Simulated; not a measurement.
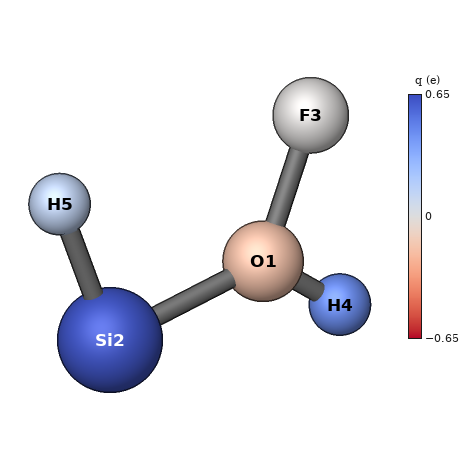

Atoms are coloured by their Mulliken charges. State: charge +1, singlet. Computed geometry: PBE0-D4/def2-TZVP optimisation. No frequency run is at hand to confirm it as a minimum. Properties computed with RKS PBE0-D4/def2-TZVP.

Q: Which atom carries the highest charge (most positive or least negative)?

A: Si2 (0.61 e).

Q: And the lowest?

A: O1 (−0.16 e).

List the Mulliken charges.

```tsv
atom	value (e)
O1	−0.16
Si2	0.61
F3	−0.01
H4	0.44
H5	0.12
```

Mulliken values depend strongly on the basis set and can even reverse the polarity of a bond.

The PBE0-D4/def2-TZVP run behind this (5 atoms in its input) took 16 s of wall time on 2 threads of Arm Neoverse V2. The host was shared with other jobs. The program was a development build.
